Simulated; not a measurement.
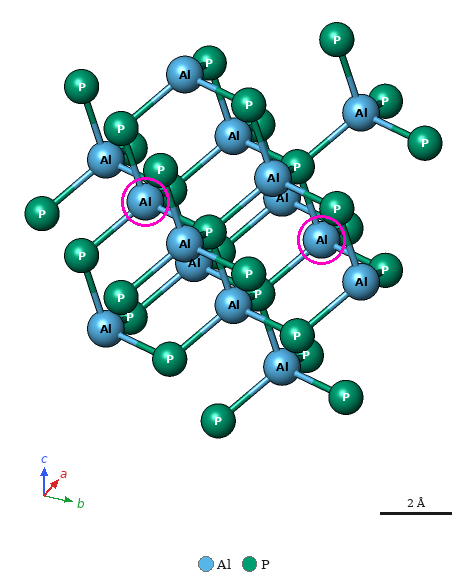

Perfect AlP. A ball-and-stick model of the atoms within 6.0 Å of one point, seen from a free direction.

These are results of an electronic-structure code, DFT, PBEsol, PAW, plane waves, not measurements. (plane-wave cutoff 420 eV; k-point mesh 1 × 1 × 1; mesh shifted by (0.25, 0.25, 0.25); collinear spin) Fermi-Dirac smearing of 0.01 eV. The axes drawn are those of the host's conventional cell.

Two aluminium atoms are replaced by cadmium, the two sites 5.5 Å apart at the ringed places, in charge state 0. The supercell has 64 sites, and the atoms are relaxed at the host's cell.

**Predict the relaxed surroundings of the defect.**

One site: in the host the Al atom has 4 P at 2.37 Å; the Cd atom ends with 4 P at 2.47 to 2.52 Å. The other site: in the host the Al atom has 4 P at 2.37 Å; the Cd atom ends with 4 P at 2.47 to 2.51 Å. Of the host's atoms, a phosphorus atom moves furthest from its site, by 0.14 Å. The cell's net moment is 1.68 μB.

The relaxed defect, seen from the same direction:

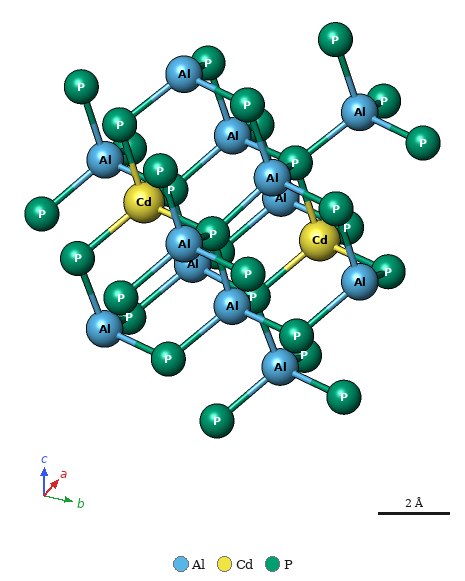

Cost: the PBEsol relaxation behind this (64 atoms in its input) took 8.4 s (wall time) on one NVIDIA GB300 GPU, with 8 threads of Arm Neoverse V2. Command: `dft run in.yaml --threads 8 --pin off --max-ram 118750MiB --runs-dir r --events-out ev --progress --plain --backend cuda --devices 0,`. The machine was shared, and the program was a development build.
